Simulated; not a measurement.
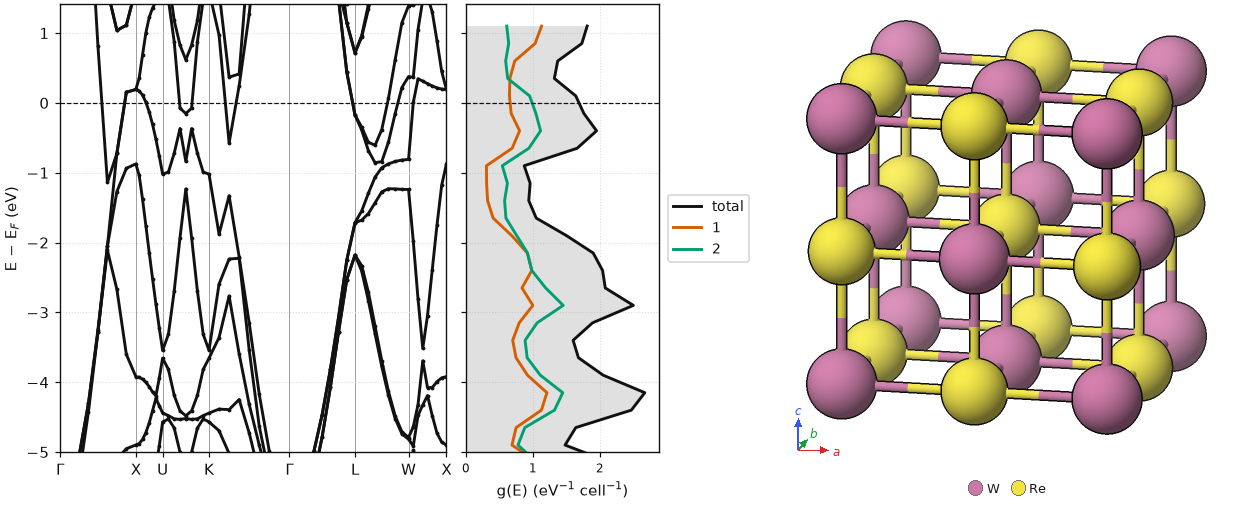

Band structure and density of states, beside the structure. Energies are counted from the Fermi level. The path runs straight from each named point to the next. The partial curves are projected on Löwdin-orthogonalised atomic shells.

The material is ReW, space group Fm-3m, 2 atoms in the cell.

Computed with an electronic-structure code: DFT with PBE, PAW plane waves, no spin polarisation, 12×12×12 k mesh, 420 eV cutoff, Gaussian smearing of 0.22 eV.

The numbered curves are projections. Which is which? The candidates: Re, W.

Answer. 1 is W; 2 is Re.

Is there a gap at the Fermi level?

Answer. A metal: 3 bands cross the Fermi level along this path.

The structure was built from a prototype or by substitution, so it need not be a known phase. The cell is at 69 GPa in this functional. Spin-orbit coupling is left out, which matters for Re and W.

Time and hardware: the run behind this (2 atoms in its input) took 24 s (wall time) on one thread (processor not recorded). The program was a development build.
